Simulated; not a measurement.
# SiH4O: single-point calculation

The run: single-point calculation of SiH4O. Method and program: HSE06/def2-SVP, RKS.

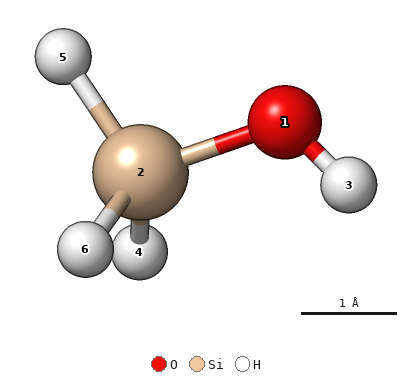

Fig. 1: The input geometry (ball-and-stick view, seen at a tilt; atoms are numbered from 1 in the order of the input). Bond lengths as drawn: H–O 0.96 Å, H–Si 1.48 to 1.49 Å and O–Si 1.65 Å.

The input:
```yaml
crystal:
  periodic: [false, false, false]
  atoms:
    - symbol: O
      position_ang: [0.636700, -1.030300, 0.419000]
    - symbol: Si
      position_ang: [-0.035700, 0.346500, -0.187000]
    - symbol: H
      position_ang: [0.069100, -1.629200, 0.904700]
    - symbol: H
      position_ang: [-1.128300, 0.045700, -1.152800]
    - symbol: H
      position_ang: [1.060500, 1.064900, -0.875600]
    - symbol: H
      position_ang: [-0.602300, 1.202400, 0.891700]
basis:
  gaussian:
    orbitals: def2-SVP
    ghost_atoms: [{symbol: F, position_ang: [5.562760, -0.843390, -0.465870]}, {symbol: C, position_ang: [4.837160, -1.288940, -1.602080]}, {symbol: F, position_ang: [4.261460, -2.476270, -1.077730]}, {symbol: F, position_ang: [5.895030, -1.844750, -2.368500]}]
hamiltonian:
  xc: {name: HSE06}
```

Run as:
```bash
dft run molecule.yaml --threads 1 --pin off --max-ram 2610MiB --events-out events.jsonl --progress --plain --runs-dir runs
```

Log:
```
Functional definition: HSE06
  name "HSE06"
  parameter a = 0.25
  parameter omega = 0.11/bohr
  exchange = pbe_x - a*pbe_x_sr(omega) + a*exact_x_sr(omega)
  correlation = pbe_c
994 factors; their error is unknown
96 factors; integrals over basis functions are off by at most 7.6e-6 eV
mean field evaluation 1: about -9976.9492 eV, gradient 4.4e1 eV
mean field evaluation 2: about -9970.0663 eV, gradient 7.5e1 eV
mean field evaluation 4: about -9980.3443 eV, gradient 8.4e-1 eV
mean field evaluation 8: about -9980.3999 eV, gradient 1.1e-1 eV
mean field -9980.39996975 eV, -366.7729339303 hartree, gradient 3.4e-5 eV, S^2 0.000000; 0 other end points of the search recorded, 0 dependent functions left out
reference -9980.39999978 eV, -366.7729350339 hartree; 13, 13 occupied and 95, 95 virtual orbitals, 994 factors
Total energy: -9980.39999978 eV, -366.7729350339 hartree
```

Key numbers:

- outcome: converged
- total energy: −366.772935 hartree
- basis functions: 108
- SCF solution under orbital rotations: stable
- hardware: 1 thread of Intel Xeon @ 2.50GHz (Skylake/Cascade Lake), 189 GiB of memory available, shared host
- wall time: 4.5 s
- peak memory: 0.18 GiB
